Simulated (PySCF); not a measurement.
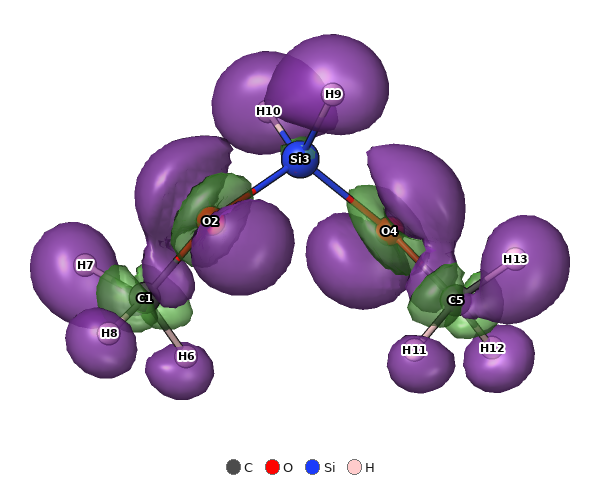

*C2H8O2Si, SMILES `CO[SiH2]OC`. Fukui function f⁻ = ρ(N) − ρ(N−1) at fixed geometry, surfaces at ±0.02 e/Å³ (purple positive, green negative).*

Computed with PySCF, B3LYP/def2-SVPD, geometry: GFN2-xTB. No frequency check shows the geometry to be a minimum.

Coordinates in Å:

```
C1       2.0232   -0.8907    0.2109
O2       1.2817    0.0665   -0.4866
Si3     -0.0001    0.9392   -0.0001
O4      -1.2817    0.0663    0.4868
C5      -2.0231   -0.8908   -0.2110
H6       1.3740   -1.5972    0.7342
H7       2.6734   -0.4069    0.9439
H8       2.6385   -1.4330   -0.5089
H9      -0.1932    1.6765   -1.2379
H10      0.1932    1.6761    1.2386
H11     -1.3739   -1.5971   -0.7346
H12     -2.6383   -1.4333    0.5087
H13     -2.6733   -0.4068   -0.9439
```

> Which atoms respond most to the removal of an electron?

f⁻ (Hirshfeld-condensed) is largest on O2 and O4 (0.14 each), Si3 (0.13) and H9 and H10 (0.10 each); the vertical ionisation energy is 10.22 eV (the stability of the cation's solution wasn't checked). Condensed values hint at sites of electrophilic attack but needn't mark the atom that reacts. Shares this close don't rank the sites. Orbital relaxation makes it negative in places (0.17 e in all).

```json
{"atom": "C1", "f⁻": "+0.05", "charge": "−0.02"}
{"atom": "O2", "f⁻": "+0.14", "charge": "−0.24"}
{"atom": "Si3", "f⁻": "+0.13", "charge": "+0.45"}
{"atom": "O4", "f⁻": "+0.14", "charge": "−0.24"}
{"atom": "C5", "f⁻": "+0.05", "charge": "−0.02"}
{"atom": "H6", "f⁻": "+0.04", "charge": "+0.04"}
{"atom": "H7", "f⁻": "+0.07", "charge": "+0.04"}
{"atom": "H8", "f⁻": "+0.05", "charge": "+0.04"}
{"atom": "H9", "f⁻": "+0.10", "charge": "−0.09"}
{"atom": "H10", "f⁻": "+0.10", "charge": "−0.09"}
{"atom": "H11", "f⁻": "+0.04", "charge": "+0.04"}
{"atom": "H12", "f⁻": "+0.05", "charge": "+0.04"}
{"atom": "H13", "f⁻": "+0.07", "charge": "+0.04"}
```

Timing: the PySCF run behind this (13 atoms in its input) took 2 min (wall time) on one thread of AMD EPYC 7571. The host was shared, so the time is rough.
